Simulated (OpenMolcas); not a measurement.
Excited-state calculation, with input and output: Si2NH5F (part 1 of 4)

- system: Si2NH5F, multiplicity 2, SMILES N[Si](F)[SiH3]
- method: CASPT2/ANO-RCC-VDZ, DKH2 (OpenMolcas 26.06)

The atoms were displaced at random from an optimised geometry.

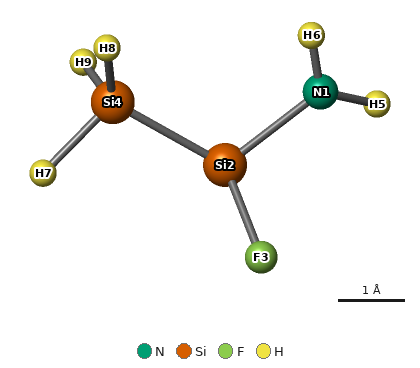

Fig. 1: The structure as given in the input (ball-and-stick view, seen on its broad side; atoms are numbered from 1 in the order of the input). Bond lengths as drawn: F–Si 1.76 Å, H–N 0.98 to 1.23 Å, H–Si 1.37 to 1.54 Å, N–Si 1.87 Å and Si–Si 2.04 Å.

Results in brief

```json
{"quantity": "outcome", "value": "converged"}
{"quantity": "total energy", "value": "−736.202403 hartree"}
{"quantity": "CASSCF energy", "value": "−735.832998 hartree"}
{"quantity": "basis functions", "value": "54"}
{"quantity": "hardware", "value": "1 thread of Intel Xeon @ 2.50GHz (Skylake/Cascade Lake), 160 GiB of memory available, shared host"}
{"quantity": "wall time", "value": "15 s"}
{"quantity": "peak memory", "value": "0.084 GiB"}
```

The input
```
&GATEWAY
COORD
9
angstrom
N       -0.765008       1.356300      -0.887574
Si      -0.663206      -0.462110      -0.446480
F       -0.623186      -1.130745      -2.075979
Si       0.864102      -0.765356       0.868781
H       -1.934953       1.688453      -1.049284
H       -0.074708       1.970377      -0.562269
H        1.188674      -2.267572       0.815846
H        2.054147      -0.089945       0.782855
H        0.291154      -0.674805       2.150178
BASIS=ANO-RCC-VDZ
GROUP=NoSym
RICD
&SEWARD
&RASSCF
FILEORB=$CurrDir/step2.RasOrb
SPIN=2
NACTEL=3 0 0
INACTIVE=23
RAS2=3
CIROOT=4 4 1
ORBLISTING=Nothing
&CASPT2
MULTISTATE=all
NOMULTISTATE
IPEA=0.5
SHIFT=0.2
```

Launch command:
```bash
export MOLCAS_MEM=1860
pymolcas step14.inp > step14.log
```

Output
```
--- Start Module: gateway ---

                                              &GATEWAY

                       available to each process: 1.9 GB of memory, 1 thread

++    Symmetry information:
      ---------------------

                    Character Table for C1

                             E
                    a        1  x, y, xy, Rz, z, xz, Ry, yz, Rx, I
--

++    Basis set information:
      ----------------------

      Basis set label: N.ANO-RCC...3S2P.

      Electronic valence basis set:
      ------------------
      Associated Effective Charge   7.000000 au
      Associated Actual Charge      7.000000 au
      Nuclear Model: Point charge

      Shell  nPrim  nBasis  Cartesian Spherical Contaminant
         s      14       3        X
         p       9       2        X

      Basis set label: SI.ANO-RCC...4S3P.

      Electronic valence basis set:
      ------------------
      Associated Effective Charge  14.000000 au
      Associated Actual Charge     14.000000 au
      Nuclear Model: Point charge

      Shell  nPrim  nBasis  Cartesian Spherical Contaminant
         s      17       4        X
         p      12       3        X

      Basis set label: F.ANO-RCC...3S2P.

      Electronic valence basis set:
      ------------------
      Associated Effective Charge   9.000000 au
      Associated Actual Charge      9.000000 au
      Nuclear Model: Point charge

      Shell  nPrim  nBasis  Cartesian Spherical Contaminant
         s      14       3        X
         p       9       2        X

      Basis set label: SI.ANO-RCC...4S3P.

      Electronic valence basis set:
      ------------------
      Associated Effective Charge  14.000000 au
      Associated Actual Charge     14.000000 au
      Nuclear Model: Point charge

      Shell  nPrim  nBasis  Cartesian Spherical Contaminant
         s      17       4        X
         p      12       3        X

      Basis set label: H.ANO-RCC...2S.

      Electronic valence basis set:
      ------------------
      Associated Effective Charge   1.000000 au
      Associated Actual Charge      1.000000 au
      Nuclear Model: Point charge

      Shell  nPrim  nBasis  Cartesian Spherical Contaminant
         s       8       2        X
--

++    Molecular structure info:
      -------------------------

                    ************************************************
                    **** Cartesian Coordinates / bohr, angstrom ****
                    ************************************************

     Center  Label                x              y              z                     x              y              z
        1      N1              -1.445656       2.563036      -1.677272             -0.765008       1.356300      -0.887574
        2      SI2             -1.253278      -0.873261      -0.843725             -0.663206      -0.462110      -0.446480
        3      F3              -1.177651      -2.136798      -3.923032             -0.623186      -1.130745      -2.075979
        4      SI4              1.632916      -1.446313       1.641758              0.864102      -0.765356       0.868781
        5      H5              -3.656531       3.190714      -1.982859             -1.934953       1.688453      -1.049284
        6      H6              -0.141178       3.723473      -1.062534             -0.074708       1.970377      -0.562269
        7      H7               2.246268      -4.285090       1.541726              1.188674      -2.267572       0.815846
        8      H8               3.881775      -0.169971       1.479382              2.054147      -0.089945       0.782855
        9      H9               0.550201      -1.275197       4.063248              0.291154      -0.674805       2.150178

                    ***************************************
                    *    InterNuclear Distances / bohr    *
                    ***************************************

               1 N1            2 SI2           3 F3            4 SI4           5 H5            6 H6
    1 N1       0.000000
    2 SI2      3.541179        0.000000
    3 F3       5.215717        3.329321        0.000000
    4 SI4      6.047185        3.851770        6.272395        0.000000
    5 H5       2.318477        4.856866        6.188013        7.913161        0.000000
    6 H6       1.850994        4.734407        6.602992        6.098139        3.672675        0.000000
    7 H7       8.419565        5.438545        6.797202        2.906004       10.156445        8.753236
    8 H8       6.768701        5.679807        7.658477        2.590904        8.950273        6.148528
    9 H9       7.188118        5.243326        8.216355        2.658037        8.613731        7.192937

               7 H7            8 H8            9 H9
    7 H7       0.000000
    8 H8       4.428653        0.000000
    9 H9       4.277169        4.358586        0.000000

                    *******************************************
                    *    InterNuclear Distances / angstrom    *
                    *******************************************

               1 N1            2 SI2           3 F3            4 SI4           5 H5            6 H6
    1 N1       0.000000
    2 SI2      1.873911        0.000000
    3 F3       2.760039        1.761801        0.000000
    4 SI4      3.200032        2.038269        3.319209        0.000000
    5 H5       1.226885        2.570143        3.274555        4.187465        0.000000
    6 H6       0.979504        2.505340        3.494153        3.226996        1.943496        0.000000
    7 H7       4.455442        2.877954        3.596924        1.537791        5.374559        4.632013
    8 H8       3.581842        3.005625        4.052692        1.371047        4.736280        3.253661
    9 H9       3.803788        2.774649        4.347908        1.406573        4.558190        3.806338

               7 H7            8 H8            9 H9
    7 H7       0.000000
    8 H8       2.343542        0.000000
    9 H9       2.263380        2.306464        0.000000

                    **************************************
                    *    Valence Bond Angles / degree    *
                    **************************************
                          Atom centers                 Phi
                      5 H5       1 N1       6 H6       123.10
                      7 H7       4 SI4      8 H8       107.21
                      7 H7       4 SI4      9 H9       100.38
                      8 H8       4 SI4      9 H9       112.27
--

            Nuclear Potential Energy            215.63629518 au

--- Stop Module: gateway /rc=_RC_ALL_IS_WELL_ ---
--- Module gateway spent 1 second ---

--- Start Module: seward ---

                                              &SEWARD

                       available to each process: 1.9 GB of memory, 1 thread

               SEWARD will generate:
                  Multipole Moment integrals up to order  2
                  Kinetic Energy integrals
                  Nuclear Attraction integrals (point charge)
                  One-Electron Hamiltonian integrals
                  Velocity integrals
                  Relativistic Douglas-Kroll-Hess integrals:
                    - Parametrization         : EXP
                    - DKH order of Hamiltonian: 2
                    - DKH order of Properties : 0
                         - multipole moment operators
                         - electric potential operators
                         - contact operators
                  Orbital angular momentum around ( -0.3095  -0.7278  -0.7620 )
                  Velocity quadrupole around ( -0.3095  -0.7278  -0.7620 )
                  Atomic mean-field integrals
                  RI decomposed two-electron repulsion integrals stored Cholesky style
                   - acCD auxiliary basis
                   - CD Threshold:   1.00E-04

                   Integrals are discarded if absolute value <: 1.00E-14
                   Integral cutoff threshold is set to       <: 1.00E-16

            Nuclear Potential Energy            215.63629518 au

      Basis set specifications :
      Symmetry species         a
      Basis functions           54

--- Stop Module: seward /rc=_RC_ALL_IS_WELL_ ---
--- Module seward spent 1 second ---

--- Start Module: rasscf ---

                                              &RASSCF

                       available to each process: 1.9 GB of memory, 1 thread

      Header of the ONEINT file:
      --------------------------

      OrdInt status: non-squared

      Cartesian coordinates in angstrom:
      -----------------------------------------------------
      No.  Label        X            Y            Z
      -----------------------------------------------------
       1   N1        -0.76500800   1.35630000  -0.88757400
       2   SI2       -0.66320600  -0.46211000  -0.44648000
       3   F3        -0.62318600  -1.13074500  -2.07597900
       4   SI4        0.86410200  -0.76535600   0.86878100
       5   H5        -1.93495300   1.68845300  -1.04928400
       6   H6        -0.07470800   1.97037700  -0.56226900
       7   H7         1.18867400  -2.26757200   0.81584600
       8   H8         2.05414700  -0.08994500   0.78285500
       9   H9         0.29115400  -0.67480500   2.15017800
      -----------------------------------------------------
      Nuclear repulsion energy =  215.63629518

++    Wave function specifications:
      -----------------------------

      Number of closed shell electrons          46
      Number of electrons in active shells       3
      Max number of holes in RAS1 space          0
      Max nr of electrons in RAS3 space          0
      Number of inactive orbitals               23
      Number of active orbitals                  3
      Number of secondary orbitals              28
      Spin quantum number                      0.5
      State symmetry                             1
--

++    Orbital specifications:
      -----------------------

      Symmetry species                           1
                                                 a
      Frozen orbitals                            0
      Inactive orbitals                         23
      Active orbitals                            3
      RAS1 orbitals                              0
      RAS2 orbitals                              3
      RAS3 orbitals                              0
      Secondary orbitals                        28
      Deleted orbitals                           0
      Number of basis functions                 54
--

++    CI expansion specifications:
      ----------------------------

      Number of CSFs                             8
      Number of determinants                     9
      Number of root(s) required                 4
      Root chosen for geometry opt.              4
      CI roots used                              1     2     3     4
      weights                                0.250 0.250 0.250 0.250
      highest root included in the CI            4
      max. size of the explicit Hamiltonian      8
--

++    Optimization specifications:
      ----------------------------

      RASSCF algorithm: LK RI/DF
      Maximum number of macro iterations       200
      Maximum number of SX iterations          100
      Threshold for RASSCF energy            1.000E-08
      Threshold for max MO rotation          1.000E-01
      Threshold for max BLB element          1.000E-04
      Level shift parameter                  5.000E-01
      Make Quasi-Newton update
--

      The MO-coefficients are taken from the file:
      step2.RasOrb
      Title: RASSCF average (pseudo-natural) orbitals

      Total molecular charge    0.00

      ************************************************************************************************************************
      *                                            Wave function control section                                             *
      ************************************************************************************************************************

                                         RASSCF iterations: Energy and convergence statistics
                                         ----------------------------------------------------
```
